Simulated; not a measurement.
# How methods differ on BSiH5 (BH2(SiH3))

The species is BSiH5 (7 atoms), meant as a singlet with charge 0. SMILES: `[H]B([H])[SiH3]`. The shape is that of a GFN2-xTB optimisation.

```
atom    x (Å)    y (Å)    z (Å)
   B   0.5955   1.0386   0.0060
   H   1.7651   1.0769   0.0274
   H   0.0392   2.0670  -0.0480
  Si  -0.3777  -0.6580   0.0184
   H  -1.7138  -0.6057   0.6330
   H   0.3005  -1.7642   0.7131
   H  -0.6090  -1.1546  -1.3498
```

Each level gives the energy change with the Si4–H7 bond stretched from 1.474 to 3.685 Å (eV). The values are calculated.

```json
{"level": "SVWN5/STO-3G (restricted)", "kind": "LDA", "program": "unnamed code", "value (eV)": "6.62", "less FCI/STO-3G": "+1.96", "CPU time (all runs)": "1.7 s"}
{"level": "PBE/STO-3G (restricted)", "kind": "GGA", "program": "unnamed code", "value (eV)": "6.40", "less FCI/STO-3G": "+1.74", "CPU time (all runs)": "2.8 s"}
{"level": "r2SCAN/STO-3G (restricted)", "kind": "meta-GGA", "program": "unnamed code", "value (eV)": "6.87", "less FCI/STO-3G": "+2.21", "CPU time (all runs)": "4.9 s"}
{"level": "r2SCAN0/STO-3G (restricted)", "kind": "hybrid meta-GGA", "program": "unnamed code", "value (eV)": "7.67", "less FCI/STO-3G": "+3.01", "CPU time (all runs)": "5.1 s"}
{"level": "CAM-B3LYP/STO-3G (restricted)", "kind": "range-separated hybrid", "program": "unnamed code", "value (eV)": "7.97", "less FCI/STO-3G": "+3.31", "CPU time (all runs)": "2.5 s"}
{"level": "RPA@PBE/STO-3G (restricted)", "kind": "RPA", "program": "unnamed code", "value (eV)": "5.61", "less FCI/STO-3G": "+0.95", "CPU time (all runs)": "4.2 s"}
{"level": "CCSDT/STO-3G (restricted)", "kind": "coupled cluster or CI", "program": "unnamed code", "value (eV)": "4.66", "less FCI/STO-3G": "0.00", "CPU time (all runs)": "0.49 s"}
{"level": "FCI/STO-3G", "kind": "exact in the basis", "program": "unnamed code", "value (eV)": "4.66", "less FCI/STO-3G": "0.00", "CPU time (all runs)": "22 s"}
```

FCI/STO-3G is exact within its basis and frozen core, so for wave-function methods in that basis the difference is their error; functionals converge differently with the basis, so for them it is only a difference. The first shape isn't each level's own minimum. The values span 4.66 to 7.97 eV. All rows use very small basis sets, so none should be taken for the real molecule's value. In so small a basis fixed costs decide the times, and correlated methods can beat functionals. CPU times are rough (shared hosts).

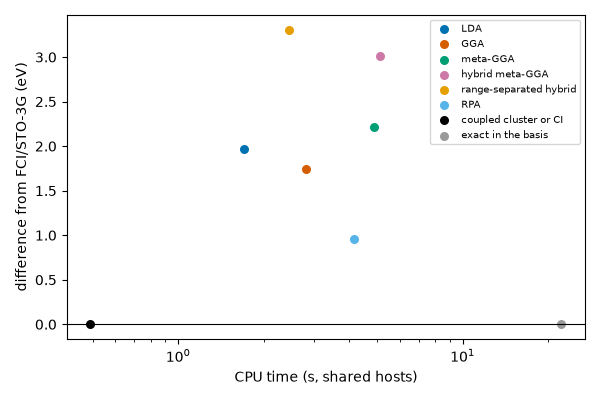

Difference from FCI/STO-3G against processor time, one point a level.

Hardware used for the timed runs behind this: one thread of Arm Neoverse V2. The machines were shared with other jobs. The program was a development build.
